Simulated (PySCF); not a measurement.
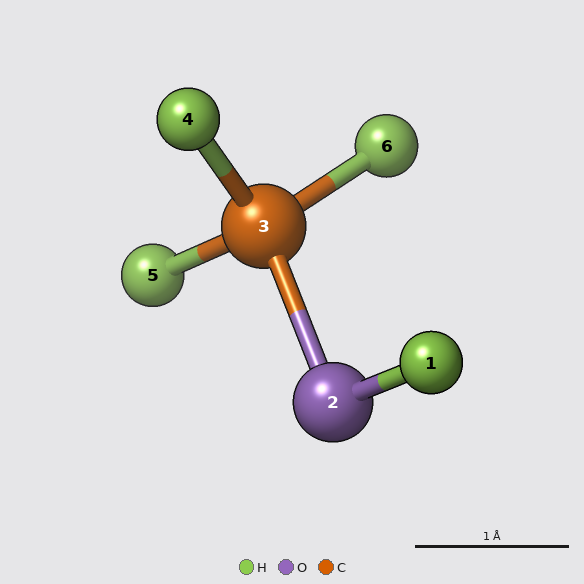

The view is orthographic, and the bar gives the scale. Computed geometry: PBE0-D4/def2-TZVP optimisation. No frequency run is at hand to confirm it as a minimum.

Give an XYZ file in the frame of the picture: x to the right, y up, z towards the viewer, origin at the mean of the atomic positions.

```xyz
6
CH4O
H    0.91  -0.71   1.09
O    0.27  -0.97   0.43
C   -0.19   0.19  -0.23
H   -0.69   0.89   0.45
H   -0.92  -0.13  -0.98
H    0.62   0.72  -0.76
```

The PBE0-D4/def2-TZVP relaxation behind this (6 atoms in its input) took 4.9 s of wall time on 4 threads of AMD EPYC 9R45. The host was shared with other jobs, which can slow a run.
